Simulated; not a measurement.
The calculation's input:

```
crystal:
  periodic: [false, false, false]
  atoms:
    - { symbol: B, position_ang: [0.0, 0.0, 0.0] }
    - { symbol: C, position_ang: [1.0599, 0.0, 1.4549] }
    - { symbol: H, position_ang: [0.0603, -0.3092, 1.8254] }
    - { symbol: H, position_ang: [1.8275, -0.7111, 1.8254] }
    - { symbol: H, position_ang: [1.2919, 1.0203, 1.8254] }
    - { symbol: H, position_ang: [1.3894, 0.0, -0.0408] }
    - { symbol: O, position_ang: [-1.2211, 0.0, -0.705] }
    - { symbol: H, position_ang: [-1.7308, -0.8467, -0.4965] }
basis:
  gaussian: { orbitals: def2-SVP }
hamiltonian:
  xc: pbe0
  dispersion: d4
relax:
  f_tol: 0.15
  max_steps: 25
  restrain:
    - { distance: [1, 5], at: 2.31, k: 30.0 }
    - { distance: [0, 1], at: 1.6, k: 30.0 }
    - { distance: [0, 5], at: 1.19, k: 30.0 }
output:
  orbitals: {}
```

Launched as:

```sh
dft run input.yaml --threads 1 --pin off --max-ram 2048MiB --backend cpu --events-out ev --progress --plain --runs-dir out
```

The fields are those of the run's last geometry, not of the input's.

Not at a stationary point (largest force 0.8 eV/Å).

Theory: RKS PBE0-D4/def2-SVP.

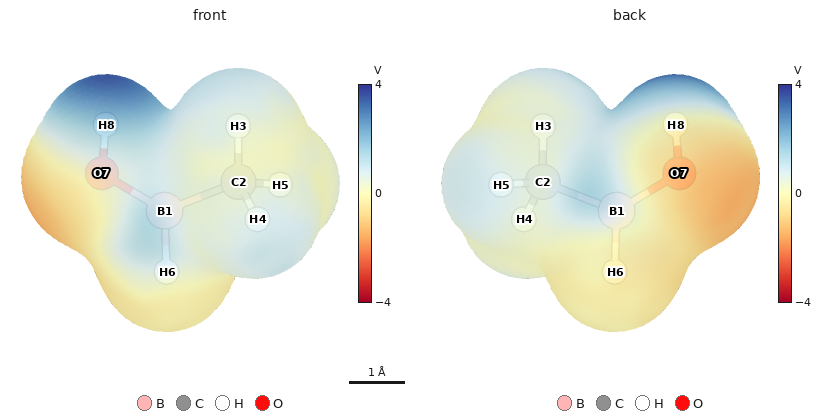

CH₅BO. The electrostatic potential painted on the density surface at 0.004 e/bohr³, seen from the front and from behind; red is negative and blue positive.

Where is the surface potential most negative and most positive?

The most negative region (about −1.5 V, or −35 kcal/mol for a unit charge) lies over O7, the most positive (about +3.5 V, or +81 kcal/mol for a unit charge) over H8. O7 is a likely acceptor of a hydrogen bond.

The PBE0-D4/def2-SVP relaxation behind this (8 atoms in its input) took 15 s of wall time on one thread of Arm Neoverse V2, with a peak memory of 0.13 GiB. The host was shared, and the program was a development build.
